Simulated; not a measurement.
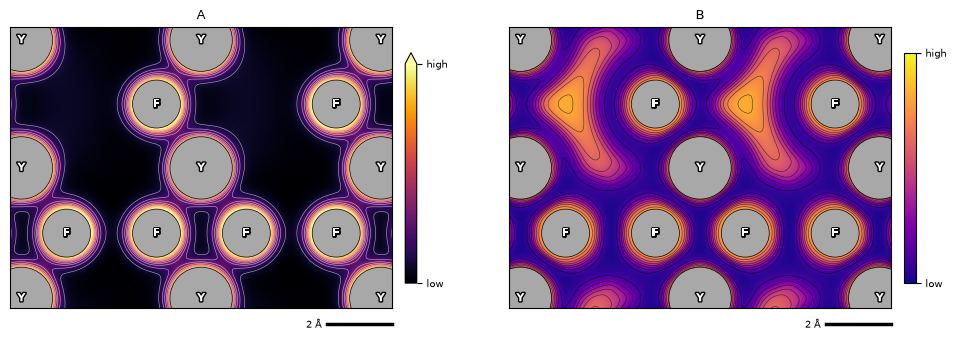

Y₄F₃: 2 fields on the (11̄0) plane of the conventional cell, with unlabelled colour scales. Grey discs cover the atomic cores.

Space group P-42m; a cell that goes back to a database of computed crystals (as listed there, or changed since), not necessarily the ambient phase; a generated structure, not necessarily the stable one; changed on purpose from its base cell (volume × 1.10, shape and atoms relaxed); computed pressure about −5 GPa in this cell; computed without spin polarisation.

Method: DFT PBE, scalar-relativistic, plane waves, PAW.

```
CELL_PARAMETERS angstrom
5.58649 0.00000 0.00000
0.00000 5.58649 0.00000
0.00000 0.00000 5.49965
ATOMIC_POSITIONS crystal
Y 0.25262 0.25262 0.24837
Y 0.74738 0.74738 0.24837
Y 0.74738 0.25262 0.75163
Y 0.25262 0.74738 0.75163
F 0.00000 0.00000 0.00000
F 0.00000 0.00000 0.50000
F 0.50000 0.50000 0.00000
```

> The panels show electron localisation function and valence pseudo-density in some order. Assign them.

Panel A: valence pseudo-density. Panel B: electron localisation function. From the grid: Y–F (2.38 Å): the density is about 0.28 e/Å³ at the midpoint; the ELF is about 0.10 at the midpoint (no shared electron pair shows on this line). Y–F (2.43 Å): the density is about 0.25 e/Å³ at the midpoint; the ELF is about 0.05 at the midpoint; no shared electron pair shows on this line.

The PBE fixed-volume relaxation behind this (7 atoms in its input) took 99 s of wall time on one thread of Intel Xeon at 2.7 GHz, with a peak memory of 0.53 GiB. Launch command: `dft run input.yaml --threads 1 --pin off --max-ram 2560MiB --backend cpu --events-out ev --progress --plain --runs-dir out`. The host was shared, and the program was a development build.
